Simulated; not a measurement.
# Relaxation around Mo on the Ga site in GaN

Mo on the Ga site in GaN, a crystal with space group F4̄3m: charge state +1, in a supercell of 54 atoms whose total spin moment was set to 2 μB. The atoms were relaxed with r²SCAN.

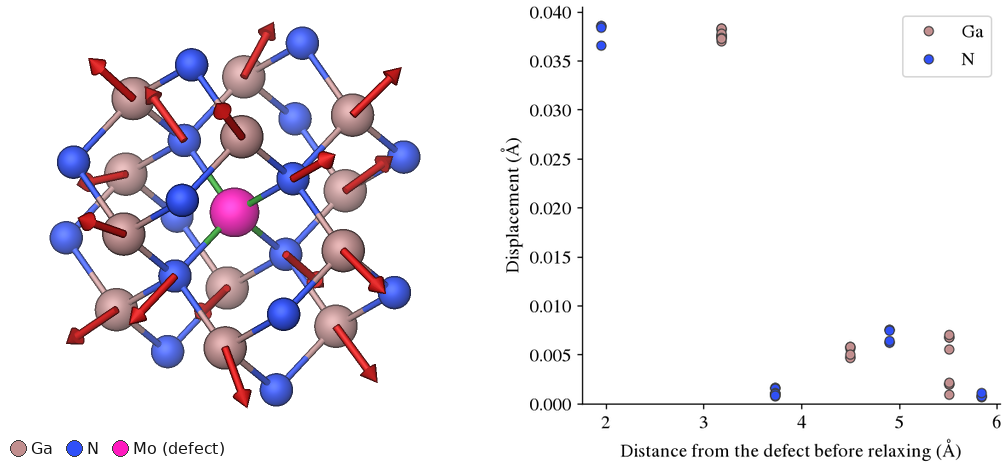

Left: the surroundings of the defect before relaxing, with arrows 39 times as long as the displacements. Right: how far each other atom moves.

The nearest neighbours of the Mo atom are four N. Their distance from it grows from 1.95 to 1.99 Å on average. The largest displacement of another atom is 0.04 Å; beyond 4.8 Å, half the shortest distance between a defect and its periodic image, no atom moves by more than 0.01 Å.

Run time: 5.3 min on 8 threads of Arm Neoverse V2, shared host (relaxation of atoms, r2SCAN, spin-polarised, Ga26MoN27, 54 atoms, charge +1, k-mesh 2×2×2, cutoff 500 eV).
